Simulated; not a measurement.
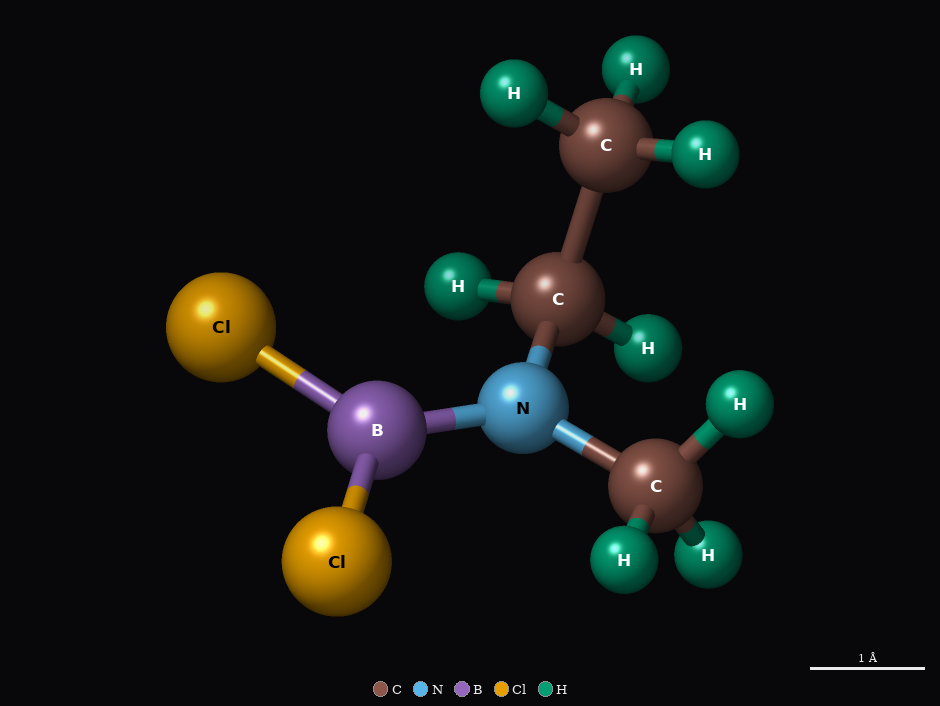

Starting geometry of the run.

Input file:

```yaml
crystal:
  periodic: [false, false, false]
  atoms:
    - {symbol: C, position_ang: [-0.626929, -0.334259, 1.697682]}
    - {symbol: C, position_ang: [-0.080251, -0.936995, 0.416376]}
    - {symbol: N, position_ang: [0.327469, 0.070252, -0.556410]}
    - {symbol: C, position_ang: [-0.763546, 0.561926, -1.371996]}
    - {symbol: B, position_ang: [1.630614, 0.535715, -0.651745]}
    - {symbol: Cl, position_ang: [2.105694, 1.768391, -1.827274]}
    - {symbol: Cl, position_ang: [2.904321, -0.081839, 0.410117]}
    - {symbol: H, position_ang: [0.144747, 0.249593, 2.203138]}
    - {symbol: H, position_ang: [-1.480541, 0.319560, 1.505618]}
    - {symbol: H, position_ang: [-0.957875, -1.123372, 2.376695]}
    - {symbol: H, position_ang: [0.774804, -1.573382, 0.642524]}
    - {symbol: H, position_ang: [-0.836441, -1.570808, -0.058510]}
    - {symbol: H, position_ang: [-1.566637, 0.959263, -0.744189]}
    - {symbol: H, position_ang: [-1.177576, -0.248516, -1.980730]}
    - {symbol: H, position_ang: [-0.419752, 1.353871, -2.031995]}
basis:
  gaussian: {orbitals: def2-SVP}
hamiltonian: {xc: {name: PBE}}
md: {timestep: 1 fs, n_steps: 20, ensemble: nvt_langevin, temperature: 1500, initial_velocities: maxwell_boltzmann, friction: 0.01, seed: 101}
```

Command:

```sh
dft run in.yaml --threads 4 --pin off --events-out ev --progress --plain --max-ram 11315MiB
```

Result (its end):

```
mean field -30426.07589526 eV, -1118.1376656160 hartree, gradient 2.4e-5 eV, S^2 0.000000; 1 other end points of the search recorded, 0 dependent functions left out
the calculation of the forces begins
reference -30426.07593172 eV, -1118.1376669555 hartree; 36, 36 occupied and 110, 110 virtual orbitals, 1654 factors
md step    20: t =    20.00 fs  T =   564.2 K  F+E_penalty+E_count = -30426.07589526 eV  E_kin = 1.093868 eV  (31 SCF iters)
Total energy: -30426.07593172 eV, -1118.1376669555 hartree
Atom 0 at    -0.483076    -0.336405     1.682879 Å, force     1.956352     0.305697     1.035565 eV/Å
Atom 1 at     0.001284    -1.041991     0.397700 Å, force     2.732436     1.048254     0.791836 eV/Å
Atom 2 at     0.249858     0.002384    -0.646423 Å, force     2.915977    -0.147201    -0.221563 eV/Å
Atom 3 at    -0.883235     0.570425    -1.360599 Å, force    -1.238263    -1.437150     1.078736 eV/Å
Atom 4 at     1.638350     0.447286    -0.776753 Å, force    -0.660104     0.581653     1.014380 eV/Å
Atom 5 at     2.033404     1.849356    -1.886298 Å, force    -0.052757    -1.080893     0.636729 eV/Å
Atom 6 at     3.012258    -0.077288     0.519604 Å, force    -1.613311     0.527044    -1.828729 eV/Å
Atom 7 at     0.412036    -0.084052     2.463429 Å, force    -1.375406     0.447758    -2.242100 eV/Å
Atom 8 at    -1.139824     0.521708     1.351330 Å, force     0.443493    -0.400951     0.941664 eV/Å
Atom 9 at    -0.942679    -1.006075     2.397527 Å, force    -1.337137    -0.738054     0.064523 eV/Å
Atom 10 at     1.048007    -1.564517     0.568069 Å, force    -1.817343     0.784130    -0.173113 eV/Å
Atom 11 at    -0.647523    -1.811699     0.038321 Å, force    -1.177554    -0.797370    -0.575251 eV/Å
Atom 12 at    -1.559636     1.083959    -0.642965 Å, force     0.039696     0.241945     0.025753 eV/Å
Atom 13 at    -1.534983    -0.236834    -1.781826 Å, force     0.263812    -0.068359     0.051677 eV/Å
Atom 14 at    -0.704238     1.237510    -2.182454 Å, force     0.920108     0.733498    -0.600110 eV/Å
Dipole moment:    -0.644898    -0.213061     0.011744 e Å
```

Self-consistency was reached.

Timing: the calculation behind this (15 atoms in its input) needed 44 s (wall time) on 4 threads of Arm Neoverse V2. The host was shared with other jobs. The program was a development build.
